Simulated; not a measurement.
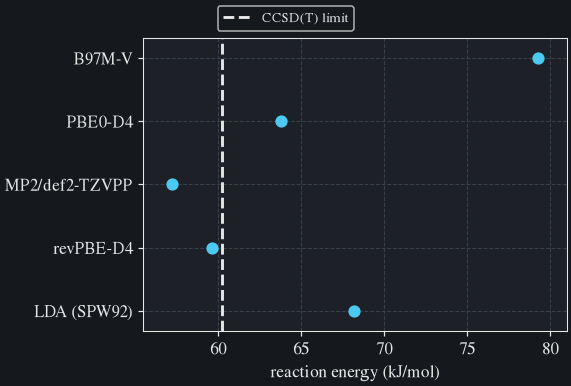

Electronic reaction energy of CH₃BF₂ (FBCF) + HI (I) → CH₃BFI (FCBI) + HF (F) (SMILES in brackets) at several levels (functionals in def2-TZVPP unless a basis is named), isolated molecules at PBE0-D4 triple-zeta geometries, minima by their frequencies, no zero-point or thermal terms. The line is frozen-core CCSD(T) at the basis limit (MP2 extrapolated from triple and quadruple zeta, plus CCSD(T) less MP2 in a smaller set). The distance of MP2/def2-TZVPP to the limit includes basis error. Core potentials past Kr. The limit lies 7.3 kJ/mol from CCSD(T)/def2-TZVPP, so the line itself is uncertain by a part of that.

**What do zero-point energy and temperature add?**

Zero-point change 4.2 kJ/mol; at 298.15 K and 1 bar the CCSD(T) limit plus thermal terms gives an enthalpy of reaction of 65.5 and a free energy of 66.5 kJ/mol (harmonic PBE0-D4 modes, ideal gas).

**What range do the values span, the line included?**

From 57.3 kJ/mol (MP2/def2-TZVPP) to 79.3 kJ/mol (B97M-V).

Note: outer-core shells are correlated without core-valence functions, which makes the correlated values less sure; spin-orbit coupling is left out, and with I it can shift these values; one conformer of each flexible molecule.
